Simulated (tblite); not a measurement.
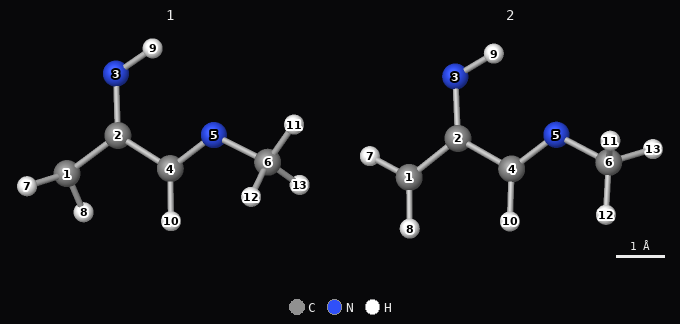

Two geometries of C$_{4}$H$_{7}$N$_{2}$ (multiplicity 2), drawn at one scale. One is the start of a relaxation, the other its converged end. A ball-and-stick model, seen at a tilt.

These are results of GFN2-xTB geometry optimisation, gas phase in tblite 0.8.0, not measurements. 

Which of the two is the end point?

Answer. Structure 2 is the relaxed one. The energy falls by 94.0 kJ/mol in 118 geometry steps. The atom that moves furthest after the best rigid fit is H7 (1.15 Å). Largest moves by element: H 1.15 Å, C 0.25 Å, N 0.10 Å. Near-neighbour distances that change, for instance: C1–C2 1.472 → 1.390 Å, C4–N5 1.286 → 1.258 Å, N5–C6 1.450 → 1.423 Å, C1–H7 1.098 → 1.074 Å. Bond angles that change, for instance: C2–C1–H8 115.4° → 121.7°, C2–N3–H9 117.7° → 111.7°, C2–C1–H7 114.3° → 119.5°. Groups turn about N5–C6 by about 50°. The run took 0.41 s on 1 thread of Arm Neoverse V2, on a shared host.
